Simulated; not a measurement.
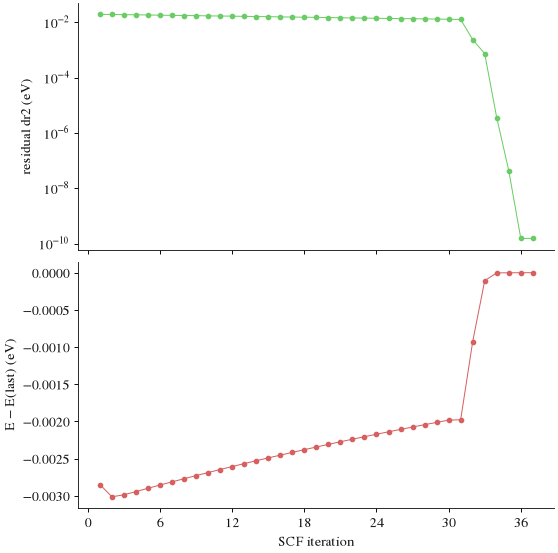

The plot shows the SCF iterations of a calculation: density residual dr2, Harris–Foulkes energy less its last value. The starting density is a sum of atomic densities corrected by a trained network.

GeMo (2 atoms in the cell), run with an electronic-structure code.

```
crystal:
  lattice:
    - [2.7917893227, 0.0, 0.0]
    - [-1.3958946613, 2.4177604755, 0.0]
    - [0.0, 0.0, 5.1998958597]
  atoms:
    - { symbol: Ge, position: [0.0, 0.0, 0.0] }
    - { symbol: Mo, position: [0.0, 0.0, 0.5] }
basis:
  ecutwfc: 420
kpoints:
  mp_grid: { grid: [24, 24, 12] }
hamiltonian:
  xc: pbe
scf:
  occupations: { method: gaussian, width: 0.1 }
  mixing: { algorithm: anderson, beta: 0.005, ndim: 1 }
  max_iter: 100
output:
  forces: true
  eigenvalues: true
  stress: true
```

Launched with:
```bash
dft run input.yaml --threads 1 --pin off --max-ram 2560MiB --backend cpu --events-out ev --progress --plain --runs-dir out
```

Q: Was self-consistency reached?

A: The run converged; it took 37 iterations. Up to iteration 31 density mixing fails to converge: the residual only creeps down, by about 1 % a step, and is still near 0.013. After iteration 31 the program gave up density mixing and went on by direct minimisation of the free energy, which closed the SCF. From the first spectrum the program read the system as a metal and chose the Kerker preconditioner.

Q: Read the residual at the first and at the last step drawn.

A: It starts near 0.02 and ends near 2 × 10⁻¹⁰ eV.

Q: Is anything amiss with this input?

A: The input holds an odd setting (mixing far too weak). The SCF closed; whether the result suffers can't be told from this run alone.

Timing: the run behind this (2 atoms in its input) took 37 s on one thread of AMD EPYC 9R45 (Zen 5), with a peak memory of 0.97 GiB. The host was shared with other jobs. The program was a development build.
